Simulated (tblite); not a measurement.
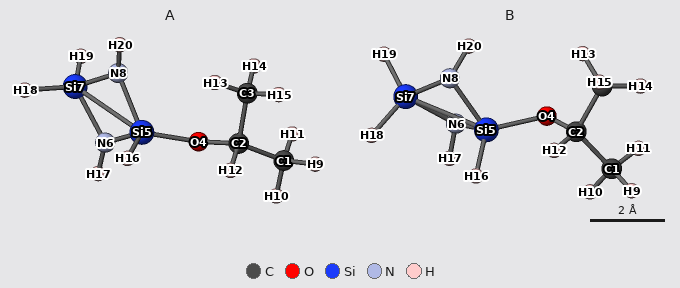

Two geometries of C3H12N2OSi2, drawn at one scale. One is the start of a relaxation, the other its converged end. The picture is a ball-and-stick view, seen at a tilt.

Theory: GFN2-xTB geometry optimisation, gas phase in tblite 0.8.0. 

Which one is relaxed?

Answer. Structure A is the relaxed one. After 234 geometry steps the energy has fallen by 120.6 kJ/mol. The largest move after the best rigid fit is that of H13, 1.52 Å. By element the largest moves are H 1.52 Å, N 0.76 Å, O 0.74 Å, Si 0.53 Å, C 0.46 Å. Near-neighbour distances that change, for instance: Si5–Si7 2.463 → 2.568 Å, O4–Si5 1.698 → 1.606 Å, Si5–N8 1.804 → 1.738 Å, N6–Si7 1.792 → 1.730 Å. Bond angles that change, for instance: Si5–N8–H20 107.4° → 131.6°, Si5–N6–H17 108.7° → 130.8°, Si7–N8–H20 112.7° → 130.1°. Among other motions, torsion angles change about C2–O4 by about 55°, C2–C3 by about 50°. The run took 3.8 s on 1 thread of Intel(R) Xeon(R) Processor, with other jobs on the host.
